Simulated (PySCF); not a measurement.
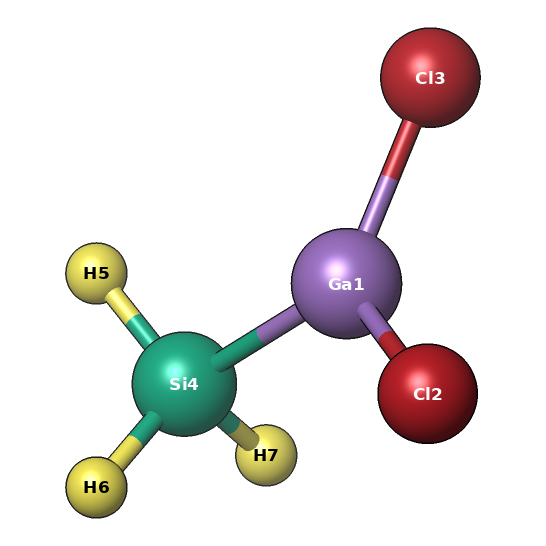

The geometry was computed by an optimisation with PBE0-D3(BJ)/def2-SVP. No frequency run is at hand to confirm it as a minimum. Properties computed with PBE/pcJ-1 (pcSseg-1 on Ga) indirect spin-spin coupling, non-relativistic, gas phase (PySCF 2.14.0). Isotopes: 1H, 29Si.

Give the spin–spin coupling constants of these pairs, with the number of bonds between them: Si4/H7, H5/H7, H5/H6, H6/H7.

```csv
pair,bonds apart,J (Hz)
"Si4, H7",1,−198.3
"H5, H7",2,−2.0
"H5, H6",2,2.4
"H6, H7",2,−2.1
```

The PBE/pcJ-1 Ga:pcSseg-1 indirect spin-spin coupling run behind this (7 atoms in its input) needed 18 s on one thread (processor not recorded).
